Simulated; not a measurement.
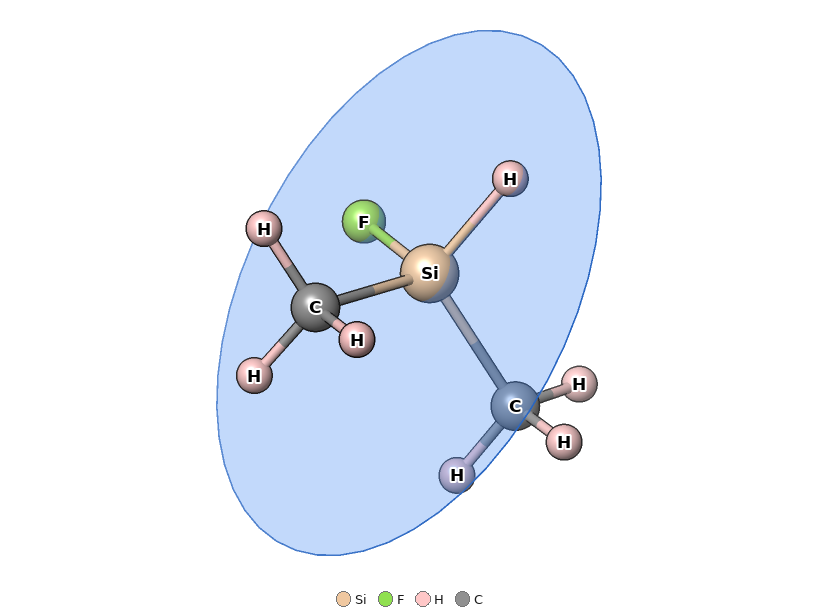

All proper rotation axes (lines) and mirror planes (discs) of the structure are drawn in. Distant atoms are faded towards the background colour. Computed geometry: PBE0-D4/def2-TZVP optimisation.

**Name the symmetry elements and the point group.**

It has 1 mirror plane. Point group Cs. The group has 2 operations. The geometry is achiral, and symmetry allows a dipole moment.

Cost: a run of the PBE0-D4/def2-TZVP calculation behind this (11 atoms in its input) needed 29 s of wall time on 4 threads of Arm Neoverse V1. The host was shared with other jobs. The program was a development build.
